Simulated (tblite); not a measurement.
# Run report: C₅H₁₂SSi, geometry relaxation (part 1 of 2)

- system: C₅H₁₂SSi
- method: GFN2-xTB geometry optimisation, gas phase (tblite 0.8.0)

It belongs to a series of runs on one base structure; here: H on Si replaced by CH3.

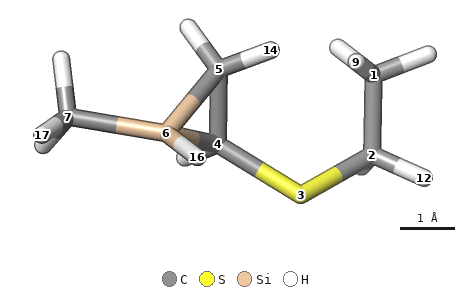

Figure 1. The starting structure (stick view, seen at a tilt; atoms are numbered from 1 in the order of the input). Bond lengths as drawn: C–C 1.50 to 1.51 Å, C–H 1.09 to 1.12 Å, C–S 1.81 to 1.82 Å, C–Si 1.86 to 1.87 Å and H–Si 1.49 Å.

Input file:
```
{"job": {"kind": "relax", "xc": "GFN2-xTB", "basis": "xTB"}, "charge": 0, "multiplicity": 1}
C      2.677300     0.197200    -0.221800
C      2.456800    -1.294600    -0.279400
S      0.782100    -1.687900     0.290500
C     -0.459800    -0.581100    -0.459500
C     -0.344600     0.880000    -0.132700
Si    -1.795300     0.027900     0.684100
C     -3.433300     0.555600    -0.033500
H      2.361800     0.660900    -1.185300
H      2.114700     0.666900     0.620200
H      3.748600     0.417200    -0.087800
H      2.540000    -1.674000    -1.307000
H      3.187500    -1.787000     0.418400
H     -0.829600    -0.893500    -1.431800
H      0.521200     1.167900     0.484000
H     -0.576300     1.621900    -0.933800
H     -1.704600    -0.259700     2.138400
H     -4.228300     0.455000     0.731000
H     -3.304600     1.586300    -0.388300
H     -3.723400    -0.049600    -0.897900
```

The first line tells a small driver script what to run in tblite; the rest is the geometry in Å.

Machine: 1 CPU thread, shared host.

Run as:
```bash
OMP_NUM_THREADS=1 python <driver script> task.json out
```

What the program printed:
```
step      E/eV     max force
  0    -590.58900    1.803
  1    -590.76157    0.756
  2    -590.83332    0.604
  3    -590.88403    0.500
  4    -590.91910    0.421
  5    -590.94743    0.346
  6    -590.97098    0.399
  7    -590.98896    0.386
  8    -591.00487    0.323
  9    -591.01804    0.251
 10    -591.02932    0.236
 11    -591.04022    0.316
 12    -591.05161    0.326
 13    -591.06414    0.290
 14    -591.07814    0.309
 15    -591.09323    0.322
 16    -591.10874    0.402
 17    -591.12319    0.279
 18    -591.13654    0.281
 19    -591.15012    0.287
 20    -591.16246    0.281
 21    -591.17174    0.194
 22    -591.17860    0.164
 23    -591.18491    0.214
 24    -591.19131    0.220
 25    -591.19576    0.177
 26    -591.19764    0.206
 27    -591.20026    0.142
 28    -591.20190    0.104
 29    -591.20367    0.095
 30    -591.20526    0.104
 31    -591.20665    0.095
 32    -591.20793    0.090
 33    -591.20956    0.122
 34    -591.21168    0.167
 35    -591.21465    0.197
 36    -591.21854    0.190
 37    -591.22322    0.156
 38    -591.22792    0.139
 39    -591.23183    0.133
 40    -591.23491    0.119
 41    -591.23606    0.216
 42    -591.23988    0.161
 43    -591.24267    0.119
 44    -591.24845    0.088
 45    -591.24973    0.086
 46    -591.25175    0.076
 47    -591.25274    0.069
 48    -591.25362    0.061
 49    -591.25423    0.056
 50    -591.25495    0.060
 51    -591.25581    0.078
 52    -591.25685    0.094
 53    -591.25785    0.095
 54    -591.25870    0.095
 55    -591.25947    0.078
 56    -591.26015    0.063
 57    -591.26075    0.067
 58    -591.26122    0.048
 59    -591.26164    0.036
 60    -591.26191    0.043
 61    -591.26220    0.050
 62    -591.26238    0.038
 63    -591.26255    0.030
 64    -591.26273    0.030
 65    -591.26290    0.027
 66    -591.26305    0.027
 67    -591.26317    0.029
 68    -591.26330    0.032
 69    -591.26346    0.034
 70    -591.26367    0.038
 71    -591.26387    0.036
 72    -591.26404    0.027
 73    -591.26417    0.020
 74    -591.26428    0.020
 75    -591.26437    0.018
 76    -591.26443    0.017
 77    -591.26447    0.013
 78    -591.26449    0.014
 79    -591.26452    0.013
 80    -591.26454    0.011
 81    -591.26456    0.009
```

Trajectory as extended XYZ (Å, eV, eV/Å), 25 of the 82 frames kept, from step=0 to step=81:
```
19
Properties=species:S:1:pos:R:3:forces:R:3 step=0 energy=-590.58900
C     2.6773    0.1972   -0.2218    0.4120   0.9720  -0.3780
C     2.4568   -1.2946   -0.2794    0.4490   0.1440  -0.0190
S     0.7821   -1.6879    0.2905   -0.8380  -0.5710   0.4390
C    -0.4598   -0.5811   -0.4595    0.6750  -1.0850  -0.4420
C    -0.3446    0.8800   -0.1327    0.0400   1.6570  -0.0370
Si   -1.7953    0.0279    0.6841   -0.1290  -0.0710   1.7970
C    -3.4333    0.5556   -0.0335   -0.6650  -0.0330  -0.1980
H     2.3618    0.6609   -1.1853    0.0940  -0.1470   0.8050
H     2.1147    0.6669    0.6202    0.8330  -0.4980  -0.6290
H     3.7486    0.4172   -0.0878   -0.3570  -0.0060  -0.0620
H     2.5400   -1.6740   -1.3070    0.3030  -0.0220   0.3360
H     3.1875   -1.7870    0.4184   -0.9710   0.0520  -0.6650
H    -0.8296   -0.8935   -1.4318    0.6220   0.0590  -0.1560
H     0.5212    1.1679    0.4840   -0.8890  -0.0270  -0.5690
H    -0.5763    1.6219   -0.9338    0.5140  -0.7050   0.5180
H    -1.7046   -0.2597    2.1384   -0.0190   0.0730  -0.6130
H    -4.2283    0.4550    0.7310    0.4730   0.3730  -0.6420
H    -3.3046    1.5863   -0.3883   -0.5330  -0.2960   0.2880
H    -3.7234   -0.0496   -0.8979   -0.0140   0.1300   0.2280
19
Properties=species:S:1:pos:R:3:forces:R:3 step=3 energy=-590.88403
C     2.6985    0.2177   -0.2365    0.1000  -0.2390  -0.0590
C     2.4568   -1.2731   -0.2848   -0.4300  -0.0580  -0.0420
S     0.7487   -1.7174    0.3110    0.1230   0.0400  -0.0520
C    -0.4397   -0.6013   -0.4570   -0.2220   0.0760   0.1550
C    -0.3687    0.9048   -0.1209   -0.0650  -0.2810   0.0120
Si   -1.7882    0.0358    0.7303   -0.1890   0.0320  -0.2820
C    -3.4398    0.5497   -0.0389    0.2350  -0.0970   0.0400
H     2.3615    0.6658   -1.1571   -0.0850   0.3020  -0.1770
H     2.1601    0.6459    0.5951    0.1620   0.0970   0.2330
H     3.7469    0.4229   -0.0923    0.3770   0.0850  -0.1000
H     2.5589   -1.6762   -1.2901    0.0780  -0.0170  -0.0340
H     3.1375   -1.7913    0.3891   -0.2270  -0.1560   0.0390
H    -0.7876   -0.8923   -1.4457    0.4970   0.0460   0.0320
H     0.4854    1.1772    0.4624    0.0080   0.2230   0.1010
H    -0.5510    1.5990   -0.9257    0.0740  -0.0400  -0.1980
H    -1.7043   -0.2613    2.1296    0.0290  -0.1030   0.3420
H    -4.2182    0.4775    0.7044   -0.1900   0.1060   0.0220
H    -3.3396    1.5750   -0.3730   -0.2550   0.0970   0.0220
H    -3.7270   -0.0491   -0.8924   -0.0220  -0.1150  -0.0550
19
Properties=species:S:1:pos:R:3:forces:R:3 step=7 energy=-590.98896
C     2.7240    0.2157   -0.2506   -0.0280   0.1050   0.0660
C     2.4128   -1.2716   -0.2983    0.3250   0.0930  -0.0570
S     0.7418   -1.7232    0.3178   -0.0230   0.0770   0.0840
C    -0.4570   -0.6076   -0.4284    0.1390  -0.0120  -0.0440
C    -0.3779    0.8939   -0.1158    0.0490   0.1350   0.0680
Si   -1.8089    0.0344    0.7404    0.0070   0.0450   0.0410
C    -3.4455    0.5445   -0.0415   -0.2580   0.0840   0.0220
H     2.3568    0.7127   -1.1523    0.1080  -0.0390   0.1880
H     2.2264    0.6478    0.6145    0.1550   0.0360   0.0390
H     3.7917    0.4248   -0.1255   -0.1570  -0.2520  -0.2460
H     2.5736   -1.6817   -1.2940   -0.1830   0.0070  -0.1170
H     3.0632   -1.8207    0.3827   -0.0350  -0.0190   0.0940
H    -0.6762   -0.8838   -1.4529    0.0620   0.0280  -0.0140
H     0.4625    1.2189    0.4699    0.0150  -0.0020   0.0890
H    -0.5261    1.5678   -0.9530   -0.0560  -0.1540  -0.0280
H    -1.7014   -0.2763    2.1614   -0.0330   0.0110  -0.1770
H    -4.2409    0.5008    0.6899   -0.1320  -0.1520   0.0660
H    -3.3997    1.5793   -0.3642    0.0380   0.0100  -0.1180
H    -3.7291   -0.0665   -0.8926    0.0080  -0.0020   0.0440
19
Properties=species:S:1:pos:R:3:forces:R:3 step=10 energy=-591.02932
C     2.7313    0.2201   -0.2467    0.0740  -0.1300   0.0000
C     2.4231   -1.2672   -0.3090   -0.1640   0.0060   0.0820
S     0.7464   -1.7089    0.3293    0.0460  -0.0110   0.1390
C    -0.4513   -0.6051   -0.4190    0.1380   0.1120  -0.0090
C    -0.3719    0.8996   -0.1065   -0.1280  -0.0330   0.0870
Si   -1.8222    0.0399    0.7371    0.0290   0.1540  -0.1770
C    -3.4779    0.5524   -0.0375    0.1210  -0.0690   0.0620
H     2.3657    0.7336   -1.1327   -0.0850  -0.0050   0.0480
H     2.2742    0.6582    0.6377    0.1430  -0.0430   0.0070
H     3.8016    0.3910   -0.1758    0.1330  -0.0910  -0.0790
H     2.5524   -1.6811   -1.3131   -0.0740   0.0960   0.1090
H     3.0328   -1.8365    0.3958    0.1300   0.0830  -0.1270
H    -0.6179   -0.8746   -1.4552   -0.0740   0.0490  -0.0030
H     0.4592    1.2388    0.4898   -0.0480  -0.0290  -0.0380
H    -0.5254    1.5354   -0.9717    0.0040  -0.0120   0.0750
H    -1.7051   -0.2826    2.1548   -0.0460   0.0120  -0.1740
H    -4.2735    0.4879    0.6953   -0.0470  -0.0440  -0.0490
H    -3.4213    1.5835   -0.3781   -0.0680  -0.0850  -0.0020
H    -3.7300   -0.0753   -0.8869   -0.0850   0.0400   0.0480
19
Properties=species:S:1:pos:R:3:forces:R:3 step=14 energy=-591.07814
C     2.7645    0.2067   -0.2439    0.0370   0.1030  -0.0160
C     2.3982   -1.2635   -0.2985    0.0940   0.0050   0.0470
S     0.7527   -1.6868    0.3850   -0.1390   0.0910   0.0770
C    -0.4172   -0.5858   -0.4078   -0.2100  -0.1050   0.0550
C    -0.3760    0.9123   -0.0863    0.2090   0.0540  -0.1800
Si   -1.8371    0.0685    0.7003   -0.0220  -0.2400   0.0400
C    -3.5081    0.5467   -0.0257   -0.1500  -0.0260  -0.1760
H     2.3527    0.7561   -1.0891   -0.0490  -0.0680   0.0270
H     2.3880    0.6573    0.6725    0.1820  -0.0500   0.0370
H     3.8488    0.3172   -0.2671   -0.0360  -0.0130  -0.0080
H     2.4995   -1.6564   -1.3105   -0.1110  -0.0400   0.0100
H     3.0331   -1.8377    0.3757    0.1550  -0.0400  -0.0790
H    -0.5562   -0.8461   -1.4527   -0.0090   0.0080   0.0770
H     0.4446    1.2628    0.5101    0.0940   0.0840   0.0500
H    -0.5227    1.4999   -0.9778    0.0350   0.3040  -0.0400
H    -1.7239   -0.2879    2.0982   -0.0320  -0.0260   0.0890
H    -4.3207    0.4608    0.6884    0.1290   0.0340   0.0440
H    -3.4735    1.5672   -0.3929   -0.0900   0.0510   0.0770
H    -3.7562   -0.0818   -0.8702   -0.0880  -0.1250  -0.1330
19
Properties=species:S:1:pos:R:3:forces:R:3 step=17 energy=-591.12319
C     2.8013    0.1997   -0.2433   -0.0380  -0.0210   0.0590
C     2.3806   -1.2609   -0.2771    0.2550   0.0760  -0.0850
S     0.7432   -1.6531    0.4508    0.1080   0.0640   0.0300
C    -0.4147   -0.5772   -0.3913    0.0930   0.0650  -0.0710
C    -0.3575    0.9272   -0.0924   -0.1990   0.0660   0.0940
Si   -1.8525    0.0659    0.6627   -0.0090   0.1420   0.0880
C    -3.5435    0.5309   -0.0419   -0.0060  -0.0430  -0.1010
H     2.3283    0.7630   -1.0486    0.1000  -0.0440   0.0940
H     2.5185    0.6463    0.7087    0.1380   0.0020  -0.0080
H     3.8900    0.2534   -0.3458   -0.2330   0.0840  -0.0610
H     2.4319   -1.6376   -1.2984   -0.1600  -0.0950  -0.0240
H     3.0687   -1.8409    0.3384   -0.0890  -0.1210   0.0320
H    -0.5151   -0.8217   -1.4389    0.0000  -0.1730  -0.0810
H     0.4451    1.2927    0.5301   -0.0330  -0.0380  -0.0910
H    -0.5125    1.5248   -0.9825    0.1370   0.1300   0.0740
H    -1.7479   -0.2962    2.0592   -0.0410  -0.0290   0.1240
H    -4.3389    0.4412    0.6886    0.0980  -0.0430   0.0970
H    -3.5352    1.5571   -0.3921   -0.0290   0.0300  -0.0270
H    -3.7995   -0.1055   -0.8782   -0.0900  -0.0510  -0.1430
19
Properties=species:S:1:pos:R:3:forces:R:3 step=20 energy=-591.16246
C     2.8368    0.1914   -0.2349    0.0440  -0.0940   0.0010
C     2.3886   -1.2546   -0.2682   -0.2310  -0.1550   0.0380
S     0.7525   -1.6047    0.5177    0.1630   0.1740  -0.1050
C    -0.4008   -0.5584   -0.3827    0.0490   0.1420  -0.0110
C    -0.3651    0.9534   -0.0867   -0.0720   0.0050   0.0020
Si   -1.8719    0.0824    0.6402    0.0130   0.0800  -0.0280
C    -3.5837    0.5105   -0.0709    0.1210  -0.0140   0.0760
H     2.3181    0.7715   -0.9926    0.0060   0.0840   0.0540
H     2.6760    0.6358    0.7463   -0.0140  -0.0560  -0.0530
H     3.9045    0.2029   -0.4414    0.0530   0.1700  -0.0800
H     2.3421   -1.6323   -1.2915    0.0060   0.0220   0.0400
H     3.0820   -1.8672    0.3073   -0.0930  -0.1010   0.0140
H    -0.4595   -0.8223   -1.4337    0.0040  -0.1090   0.0870
H     0.4370    1.3203    0.5394   -0.0800  -0.0910  -0.0120
H    -0.4807    1.5624   -0.9781    0.0250   0.0120   0.0900
H    -1.7790   -0.3092    2.0390   -0.0680   0.0450  -0.0300
H    -4.3444    0.4143    0.6996    0.0760  -0.1090  -0.0500
H    -3.6069    1.5481   -0.3976    0.0090  -0.1360  -0.1050
H    -3.8551   -0.1351   -0.9035   -0.0120   0.1320   0.0710
19
Properties=species:S:1:pos:R:3:forces:R:3 step=24 energy=-591.19131
C     2.8752    0.1715   -0.2342    0.0530   0.0820  -0.0460
C     2.3732   -1.2627   -0.2591    0.1620   0.1100  -0.0780
S     0.7703   -1.5354    0.5665   -0.1390   0.0050   0.1700
C    -0.3836   -0.5266   -0.3743   -0.0300  -0.0800   0.0200
C    -0.3759    0.9796   -0.0842    0.0700   0.0430  -0.0230
Si   -1.8826    0.1016    0.6193    0.0470  -0.0580  -0.0250
C    -3.5989    0.4922   -0.0821   -0.0390   0.0090  -0.0220
H     2.3119    0.7924   -0.9294   -0.0010  -0.0250   0.0590
H     2.8037    0.6091    0.7633   -0.0190  -0.1490  -0.0800
H     3.9235    0.1900   -0.5368   -0.0610   0.0040  -0.0020
H     2.2734   -1.6246   -1.2827    0.0460  -0.0010  -0.0370
H     3.0656   -1.9096    0.2828   -0.1020  -0.0320  -0.0100
H    -0.4108   -0.8385   -1.4119   -0.0360   0.0280   0.0160
H     0.4180    1.3291    0.5556    0.0210   0.0110   0.1250
H    -0.4552    1.5984   -0.9669   -0.0660   0.0730  -0.0680
H    -1.8187   -0.3083    2.0140   -0.0410   0.0630  -0.0040
H    -4.3385    0.3704    0.7015   -0.0050  -0.0320   0.0320
H    -3.6629    1.5199   -0.4230    0.0550   0.0440  -0.0050
H    -3.8977   -0.1394   -0.9105    0.0850  -0.0950  -0.0200
19
Properties=species:S:1:pos:R:3:forces:R:3 step=27 energy=-591.20026
C     2.8919    0.1679   -0.2396    0.0070   0.0040   0.0080
C     2.3744   -1.2597   -0.2612   -0.0250   0.0110  -0.0230
S     0.7683   -1.5070    0.5949    0.0870  -0.0040   0.0280
C    -0.3815   -0.5202   -0.3683    0.0410   0.0070  -0.0030
C    -0.3721    0.9912   -0.0870   -0.0380  -0.0060   0.0320
Si   -1.8835    0.1029    0.6089   -0.0110   0.0680  -0.0130
C    -3.6050    0.4862   -0.0869   -0.0100  -0.0200  -0.0360
H     2.3083    0.8006   -0.9036   -0.0160  -0.0040  -0.0090
H     2.8448    0.5867    0.7648    0.0150  -0.0840  -0.0060
H     3.9304    0.1895   -0.5717   -0.0530  -0.0240   0.0000
H     2.2549   -1.6216   -1.2831    0.0090   0.0100  -0.0120
H     3.0495   -1.9289    0.2740   -0.0280   0.0270  -0.0060
H    -0.3961   -0.8428   -1.4012   -0.0370   0.0210  -0.0330
H     0.4123    1.3326    0.5732   -0.0320   0.0190   0.0100
H    -0.4525    1.6177   -0.9682   -0.0070  -0.0150   0.0340
H    -1.8371   -0.3011    2.0055   -0.0230   0.0550   0.0130
H    -4.3358    0.3511    0.7036   -0.0040   0.0240  -0.0050
H    -3.6772    1.5120   -0.4334    0.0390   0.0220   0.0510
H    -3.9039   -0.1478   -0.9132    0.0850  -0.1100  -0.0290
19
Properties=species:S:1:pos:R:3:forces:R:3 step=30 energy=-591.20526
C     2.9000    0.1651   -0.2426   -0.0550  -0.0510  -0.0080
C     2.3718   -1.2570   -0.2646   -0.0310  -0.0470   0.0010
S     0.7780   -1.4907    0.6139   -0.0130   0.0410  -0.0950
C    -0.3742   -0.5155   -0.3641   -0.0440   0.0220   0.0390
C    -0.3742    0.9977   -0.0835    0.0190  -0.0090  -0.0040
Si   -1.8863    0.1124    0.6019   -0.0080  -0.0380   0.0390
C    -3.6106    0.4796   -0.0940    0.0430  -0.0230   0.0030
H     2.3040    0.8047   -0.8885   -0.0030   0.0180   0.0050
H     2.8739    0.5638    0.7680    0.0170   0.0030   0.0440
H     3.9295    0.1821   -0.5945    0.0150  -0.0110  -0.0250
H     2.2433   -1.6176   -1.2853   -0.0220   0.0010  -0.0220
H     3.0388   -1.9348    0.2672    0.0530   0.0150  -0.0080
H    -0.3911   -0.8404   -1.3988    0.0080   0.0300   0.0580
H     0.4038    1.3386    0.5843   -0.0210   0.0360   0.0010
H    -0.4517    1.6247   -0.9639    0.0110  -0.0040   0.0180
H    -1.8509   -0.2888    2.0000   -0.0090   0.0560   0.0150
H    -4.3364    0.3433    0.7024   -0.0010   0.0060  -0.0640
H    -3.6818    1.5091   -0.4326   -0.0090  -0.0510  -0.0120
H    -3.8959   -0.1673   -0.9175    0.0470   0.0070   0.0160
19
Properties=species:S:1:pos:R:3:forces:R:3 step=34 energy=-591.21168
C     2.9125    0.1510   -0.2469    0.0610   0.0420   0.0170
C     2.3632   -1.2621   -0.2722    0.0410   0.0330  -0.0220
S     0.7866   -1.4528    0.6331   -0.0350  -0.1430   0.0790
C    -0.3715   -0.4987   -0.3479    0.0320   0.0160  -0.0110
C    -0.3779    1.0131   -0.0763   -0.0460   0.0630   0.0410
Si   -1.8918    0.1210    0.5992    0.0200   0.0310   0.0410
C    -3.6108    0.4610   -0.1063   -0.0150   0.0060   0.0000
H     2.2981    0.8167   -0.8500    0.0080  -0.0150   0.0510
H     2.9434    0.5224    0.7775   -0.0080  -0.0020  -0.0710
H     3.9265    0.1654   -0.6481   -0.0470  -0.0240   0.0030
H     2.2092   -1.6117   -1.2934   -0.0090  -0.0210  -0.0060
H     3.0322   -1.9478    0.2485    0.0140  -0.0070  -0.0480
H    -0.3731   -0.8305   -1.3780   -0.0280   0.0200  -0.0340
H     0.3838    1.3607    0.6054    0.0260   0.0230   0.0160
H    -0.4432    1.6418   -0.9545   -0.0100   0.0110  -0.0350
H    -1.8794   -0.2552    1.9994    0.0240   0.0150   0.1150
H    -4.3389    0.3242    0.6847   -0.0490  -0.0590   0.0020
H    -3.7005    1.4878   -0.4421    0.0170  -0.0020  -0.0960
H    -3.8782   -0.1970   -0.9245    0.0040   0.0100  -0.0420
19
Properties=species:S:1:pos:R:3:forces:R:3 step=37 energy=-591.22322
C     2.9277    0.1327   -0.2517   -0.0100  -0.0120  -0.0450
C     2.3552   -1.2691   -0.2930   -0.1010  -0.0090   0.0870
S     0.7889   -1.4376    0.6532    0.1260  -0.0910   0.0090
C    -0.3676   -0.4697   -0.3175    0.0650   0.0110   0.0490
C    -0.3925    1.0470   -0.0522    0.0530  -0.0180  -0.0030
Si   -1.8960    0.1361    0.6216   -0.0390   0.1010   0.0420
C    -3.6045    0.4314   -0.1238   -0.0870   0.0070  -0.0450
H     2.2919    0.8329   -0.7867   -0.0220   0.0120   0.0130
H     3.0318    0.4611    0.7806   -0.0030   0.0230  -0.0300
H     3.9085    0.1321   -0.7202    0.0750   0.0430  -0.0200
H     2.1631   -1.6088   -1.3142    0.0380   0.0350   0.0980
H     3.0345   -1.9592    0.2089   -0.0620  -0.0740  -0.0890
H    -0.3573   -0.7986   -1.3485   -0.0820   0.0260  -0.0380
H     0.3549    1.4091    0.6388    0.0390  -0.0050   0.0030
H    -0.4345    1.6586   -0.9453   -0.0630   0.0210   0.0280
H    -1.9117   -0.1848    2.0376    0.0560  -0.0010   0.0600
H    -4.3587    0.2895    0.6416   -0.0180  -0.0900   0.0260
H    -3.7161    1.4489   -0.4792    0.0610   0.0310  -0.0930
H    -3.8274   -0.2423   -0.9422   -0.0250  -0.0100  -0.0520
```

Run time: a run of the GFN2-xTB geometry optimisation behind this (19 atoms in its input) needed 0.66 s of wall time on one thread of Arm Neoverse V1, with a peak memory of 0.18 GiB. The machine was shared, so the time is rough.
